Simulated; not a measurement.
Molecular dynamics, with input and output: C6H15Al (part 4 of 4)

Continued. System: C6H15Al, SMILES C[CH2][Al]([CH2]C)[CH2]C. Method: RKS revPBE-d4/6-31G*. The geometry comes from this level: PBE0-D4/def2-TZVP.

Geometry of the input (Å):
```
C  1.0545  -2.2142  -1.6978
C  1.4040  -0.8685  -1.0637
Al -0.0055  -0.0006  0.0001
C  -1.7679  -0.8565  0.1827
C  -2.8078  -0.1146  1.0214
C  0.3472  1.7240  0.8796
C  1.7401  2.3220  0.6852
H  1.8844  -2.6331  -2.2762
H  0.7821  -2.9577  -0.9433
H  0.2003  -2.1318  -2.3760
H  2.2913  -0.9714  -0.4233
H  1.7211  -0.1568  -1.8391
H  -2.1575  -1.0370  -0.8292
H  -1.6078  -1.8664  0.5862
H  -3.0215  0.8780  0.6146
H  -3.7608  -0.6506  1.0775
H  -2.4643  0.0375  2.0487
H  -0.4197  2.4346  0.5403
H  0.1352  1.6010  1.9512
H  2.5219  1.6544  1.0587
H  1.8612  3.2793  1.2025
H  1.9602  2.4983  -0.3716
```

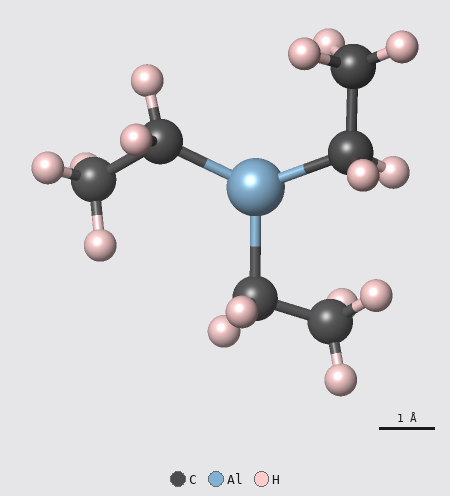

The geometry at step 30 of the log (ball-and-stick view, seen at a tilt).

**Trajectory as extended XYZ, continued**
```
22
Properties=species:S:1:pos:R:3:forces:R:3 step=29 time_fs=29.0 energy=-13058.99400 temperature=1017.7
C     1.1049   -2.1129   -1.3870   -1.1872  -3.6332   1.1718
C     1.4521   -0.7164   -1.1468   -1.2639   2.1494  -0.0937
Al    0.0693    0.0745    0.1094    0.4899   0.4089  -1.0958
C    -1.7118   -0.7690   -0.1603    0.1011  -0.6995   1.9388
C    -2.7870   -0.1965    0.8400    0.3818   2.5564  -1.4887
C     0.4173    1.9076    0.7294    0.2700   2.6489   0.1907
C     1.9855    2.2616    0.9768   -0.0636  -0.0577  -3.0986
H     1.6245   -2.5718   -2.2442    0.4091  -0.2333   0.0480
H     1.3742   -2.7456   -0.3675   -0.6874   0.9461  -2.4300
H     0.0170   -2.2880   -1.6427    0.6110   0.0208   0.5256
H     2.5138   -0.7268   -1.1243    1.5141   0.8551   0.6431
H     1.1869   -0.0642   -2.0447    0.1616  -0.4038   0.3376
H    -2.0638   -0.6804   -1.1643   -0.2604   0.2106  -1.3577
H    -1.5259   -1.8716   -0.0247   -0.3976   0.4098   0.1075
H    -2.8590    0.9704    0.5357    0.1788  -1.9803   0.8177
H    -3.8920   -0.5181    0.5610    1.8937  -0.1170   1.5572
H    -2.2493   -0.1680    1.8775   -2.0515  -0.4698  -1.0386
H     0.0440    2.7989   -0.0051    0.7706  -2.1947   0.3648
H    -0.1399    2.4030    1.5598    0.0537  -0.9047   0.5130
H     2.5132    1.9477    1.9363   -0.8485   0.5263  -0.9144
H     1.9247    3.3561    0.7085    1.0084  -0.4319   1.2018
H     2.6144    1.8599    0.0256   -1.0838   0.3937   2.1000
22
Properties=species:S:1:pos:R:3:forces:R:3 step=30 time_fs=30.0 energy=-13058.70118 temperature=978.9
C     1.1116   -2.1220   -1.3810   -1.6249  -3.2673   1.7039
C     1.4681   -0.7040   -1.1555   -4.7447   1.7836  -0.8329
Al    0.0697    0.0833    0.1166    0.5527   0.1834  -1.3432
C    -1.7041   -0.7638   -0.1777   -0.0155  -0.3154   2.4438
C    -2.7824   -0.2066    0.8370    0.6157   3.4814  -2.5838
C     0.4200    1.9067    0.7323    0.1633   3.4688   0.8467
C     1.9862    2.2668    0.9902   -0.1586  -0.1891  -3.8305
H     1.6119   -2.5874   -2.2376    0.5594  -0.3068  -0.0675
H     1.3932   -2.7507   -0.3320   -0.6890   1.0844  -2.7081
H    -0.0006   -2.3375   -1.6110    1.2064   0.3431   0.5947
H     2.4668   -0.7215   -1.0924    4.3919   0.8398   0.7117
H     1.1936   -0.0692   -2.0994    0.4098  -0.6911   0.9775
H    -2.0548   -0.6465   -1.1746   -0.3108   0.1942  -1.4730
H    -1.5681   -1.8509   -0.0221   -0.1348  -0.1280  -0.0489
H    -2.8448    0.9951    0.5010    0.0973  -2.4252   1.0627
H    -3.8434   -0.5156    0.5299    1.0979  -0.2971   1.5064
H    -2.2922   -0.1555    1.8534   -1.5523  -0.5399  -0.3280
H     0.0794    2.8060   -0.0061    0.6079  -2.2671   0.3164
H    -0.1234    2.4625    1.5734    0.2338  -1.3510  -0.0350
H     2.4912    1.9384    1.9247   -0.5106   0.4443  -0.1801
H     1.9529    3.3691    0.7060    0.9653  -0.7859   1.2162
H     2.6210    1.8048    0.0587   -1.1603   0.7407   2.0508
```

**Results in brief**

```csv
quantity,value
outcome,finished
mean temperature over the second half,957 K
trajectory,"30 steps, 30 fs"
ensemble,nvt_langevin
temperature in the input,1500 K
time step,1 fs
potential energy (last step),−13058.7012 eV
mean-field energy (last step),−13057.3449 eV
dispersion energy (last step),−1.3563 eV
SCF solution under orbital rotations (last step),stable
largest force (length of the vector) (last step),5.137 eV/Å
dipole moment (last step),0.44 D
hardware,"2 CPU threads, shared host"
wall time,96 s (CPU time 3 min)
peak memory,0.27 GiB
```

**Notes**

So short a trajectory is not equilibrated. The logged temperature at the start can lie below the typed one, since it is counted over all degrees of freedom. The mean temperature stays far from the 1500 K of the thermostat over the second half: the run isn't equilibrated.

Hardware used: 2 threads of AMD EPYC 7R13. The machine was shared with other jobs. The program was a development build.
